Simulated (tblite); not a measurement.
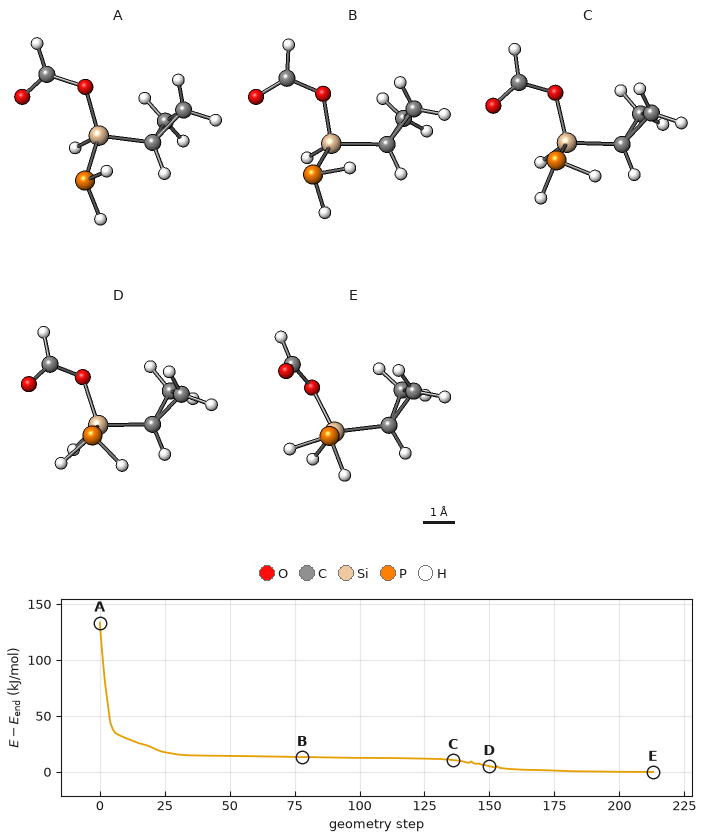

Frames of a relaxation of C$_{4}$H$_{9}$O$_{2}$PSi, marked on the history of the run. The picture is a ball-and-stick view, seen at a tilt.

Computed with tblite 0.8.0, GFN2-xTB geometry optimisation, gas phase. 

What happens along the run?

Answer. Over 213 geometry steps the energy falls by 133.5 kJ/mol. The largest move after the best rigid fit is that of an H atom, 2.43 Å. By element the largest moves are H 2.43 Å, O 2.01 Å, P 0.94 Å, Si 0.61 Å, C 0.48 Å. Some distances before and after: O–P 4.029 → 2.667 Å, H–P 1.477 → 1.384 Å, C–O 1.381 → 1.300 Å, C–O 1.248 → 1.198 Å. Bond angles that change, for instance: P–Si–H 106.2° → 122.9°, H–P–H 108.8° → 92.8°, Si–P–H 110.6° → 95.1°. Among other motions, torsion angles change about O–Si by about 90°. Cost: 1.8 s on 1 thread of Arm Neoverse V1, with other jobs on the host. From step 0 to 78: an O atom moves most (0.71 Å), energy −120.2 kJ/mol. From step 78 to 136: an H atom moves most (0.85 Å), energy −2.64 kJ/mol. From step 136 to 150: an H atom moves most (0.61 Å), energy −5.47 kJ/mol. From step 150 to 213: an O atom moves most (0.95 Å), energy −5.17 kJ/mol.

```tsv
step	E − E(0), kJ/mol
0	0.00
1	-28.71
2	-53.35
3	-71.12
4	-88.69
5	-95.37
6	-98.72
7	-100.05
8	-101.10
9	-102.18
10	-103.24
21	-112.66
31	-118.07
42	-118.91
53	-119.18
63	-119.51
74	-120.02
85	-120.48
95	-120.75
106	-120.97
117	-121.17
128	-121.71
138	-123.31
149	-127.78
160	-131.20
170	-131.80
181	-132.83
192	-133.03
202	-133.37
213	-133.46
```
